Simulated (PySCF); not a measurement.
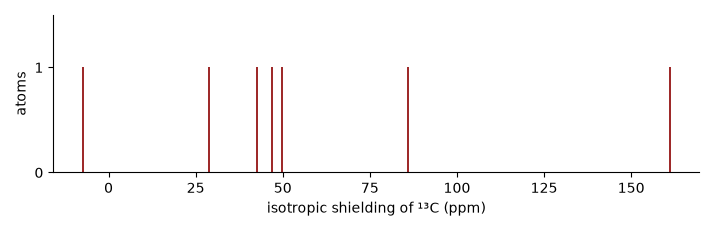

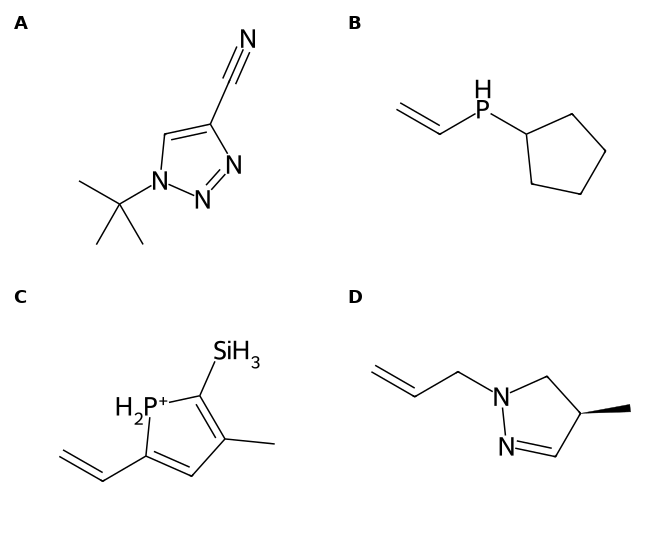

The sticks are computed shieldings of one of the molecules, for one fixed geometry (GFN2-xTB) with near-equal lines merged to their mean. Low shielding means a high chemical shift. Method: GIAO PBE0/pcSseg-1 NMR shielding, non-relativistic, gas phase (PySCF 2.14.0).

Match the spectrum to a structure.

Answer. C, `C=CC1=CC(C)=C([SiH3])[PH2+]1`. Its 7 C atoms give lines at −7.5, 28.8, 42.7, 46.9, 49.9, 86.1, 161.1 ppm.

The geometry is semi-empirical. Around P, Si such bond lengths and angles can be off by a tenth of an ångström or more and by several degrees, and values that hang on the shape move with them.

Run times: 4 timed runs behind this (PBE0/pcSseg-1 NMR shielding; inputs of 21 atoms) took 1.7 to 3.3 min of wall time each, on one thread (processor not recorded).
